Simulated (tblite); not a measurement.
# Run report: BSiNH₄Cl, energy and gradient calculation

The run: energy and gradient calculation of BSiNH₄Cl, multiplicity 4. Method and program: GFN1-xTB, R-SCC (tblite 0.8.0).

The geometry is that of the parent species in another charge or spin state. The geometry comes from this level: GFN2-xTB.

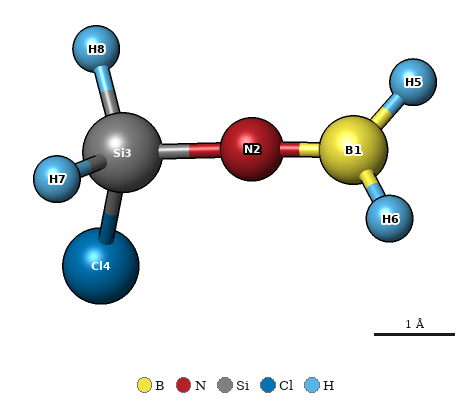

Fig. 1: The structure as given in the input (ball-and-stick view, seen at a tilt; atoms are numbered from 1 in the order of the input).

Input (run.py):
```python
# GFN1-xTB energy and gradient with ASE
import json
import numpy as np
from ase.io import read
from tblite.ase import TBLite
from ase.units import kJ, mol as mol_
from ase.units import Debye

mol = read("start.xyz")
start = mol.get_positions()

mol.calc = TBLite(method="GFN1-xTB", charge=0, multiplicity=4, accuracy=0.1)
print(f"Energy: {mol.get_potential_energy() / (kJ / mol_):.6f} kJ/mol")
print(f"Dipole: {np.linalg.norm(mol.get_dipole_moment()) / Debye:.4f} D")
for a, q in zip(mol, mol.get_charges()):
    print(f"{a.symbol}{a.index + 1} {q:+.4f}")
print("Forces (eV/angstrom):")
for a, F in zip(mol, mol.get_forces()):
    print(f"{a.symbol:<2} {F[0]:11.6f} {F[1]:11.6f} {F[2]:11.6f}")
json.dump(dict(energy=mol.get_potential_energy(), forces=mol.get_forces().tolist(), dipole=mol.get_dipole_moment().tolist(), charges=mol.get_charges().tolist(),
               symbols=mol.get_chemical_symbols(), start=start.tolist(), final=mol.positions.tolist()), open("results.json", "w"))
```

File start.xyz:
```
8

B     -0.594790     1.604380     0.107940
N     -0.093550     0.383840     0.092860
Si     0.527240    -1.182060     0.018320
Cl    -0.358300    -2.209900    -1.479070
H     -1.347550     1.962710     0.940980
H     -0.309500     2.403830    -0.710410
H      1.961190    -1.111180    -0.251050
H      0.215260    -1.851620     1.280440
```

Run on 1 thread of Intel Xeon @ 2.70GHz, 189 GiB of memory available, shared host.

Command:
```bash
python run.py
```

Output:
```
------------------------------------------------------------
  cycle        total energy    energy error   density error
------------------------------------------------------------
      1     -12.51148022295  -1.2629788E+01   6.2815662E-01
      2     -12.50617817513   5.3020478E-03   3.6174200E-01
      3     -12.53062732101  -2.4449146E-02   3.3827474E-01
      4     -12.65443419096  -1.2380687E-01   9.5104233E-02
      5     -12.67559448288  -2.1160292E-02   2.4185974E-02
      6     -12.65046014751   2.5134335E-02   1.0357880E-01
      7     -12.67399098324  -2.3530836E-02   3.3515355E-02
      8     -12.67599124702  -2.0002638E-03   9.3378520E-03
      9     -12.67601101338  -1.9766368E-05   9.7588677E-03
     10     -12.67611202048  -1.0100709E-04   6.5172806E-03
     11     -12.67620437869  -9.2358215E-05   9.0157954E-04
     12     -12.67620594314  -1.5644481E-06   4.4770657E-04
     13     -12.67620627265  -3.2950797E-07   2.3071640E-04
     14     -12.67620635468  -8.2033976E-08   1.1716517E-04
     15     -12.67620638410  -2.9416928E-08   1.1811673E-05
     16     -12.67620638417  -7.0372153E-11   8.6978384E-06
     17     -12.67620638434  -1.7303492E-10   3.9329448E-07
------------------------------------------------------------

 total:                                   0.007 sec
Energy: -33281.375283 kJ/mol
Dipole: 1.6676 D
B1 +0.0011
N2 -0.1719
Si3 +0.2563
Cl4 -0.0367
H5 +0.0039
H6 +0.0034
H7 -0.0120
H8 -0.0441
Forces (eV/angstrom):
B    -2.404723    5.793146   -0.011934
N     2.810615   -6.406413   -0.043311
Si    0.060484    0.011992    0.792830
Cl   -0.169565   -0.314474   -0.565184
H    -0.215523    0.331150    0.234931
H    -0.056504    0.404142   -0.202373
H    -0.189438    0.074810    0.008857
H     0.164656    0.105646   -0.213815
```

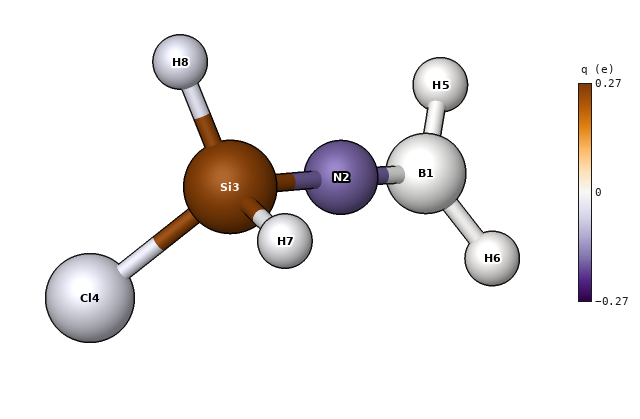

Fig. 2: Mulliken charges, as the colour of each atom (ball-and-stick view, seen at a tilt; atoms are numbered from 1 in the order of the input). By element: B 0.00, N −0.17, Si +0.26, Cl −0.04 and H −0.04 to 0.00 e.

Key numbers:

```tsv
quantity	value
outcome	converged
total energy	−12.676206 hartree
largest force	6.996 eV/Å
dipole moment	1.67 D
wall time	1 s
peak memory	0.091 GiB
```

The record of the run, not the program, notes: no spin polarisation.
